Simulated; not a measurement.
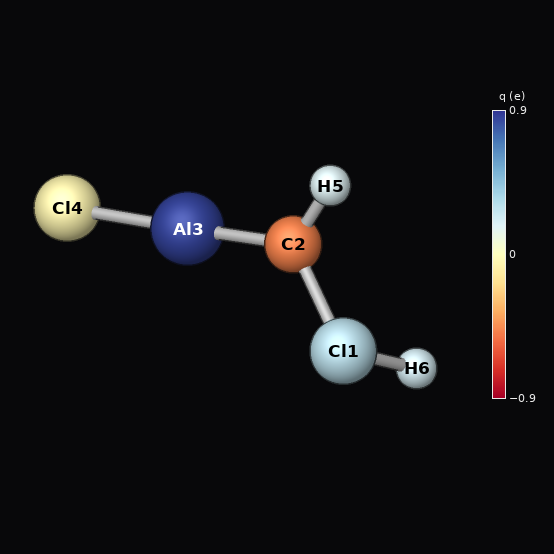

Atoms are coloured by their Mulliken charges. The species has charge +1 and is a spin singlet. The computed structure is the end point of a PBE-D4/def2-SVP optimisation. No frequency run is at hand to confirm it as a minimum. Properties computed with RKS PBE-D4/def2-SVP.

Question: Which atom carries the highest charge (most positive or least negative)?

Answer: Al3 (0.86 e).

Question: And the lowest?

Answer: C2 (−0.48 e).

Give the Mulliken charges atom by atom.

| atom | value (e) |
| --- | --- |
| Cl1 | 0.29 |
| C2 | −0.48 |
| Al3 | 0.86 |
| Cl4 | −0.05 |
| H5 | 0.17 |
| H6 | 0.21 |

Mulliken values depend strongly on the basis set and can even reverse the polarity of a bond.

Cost: the run behind this (6 atoms in its input) needed 26 s on 2 threads of Arm Neoverse V1. The host was shared, so the time is rough. The program was a development build.
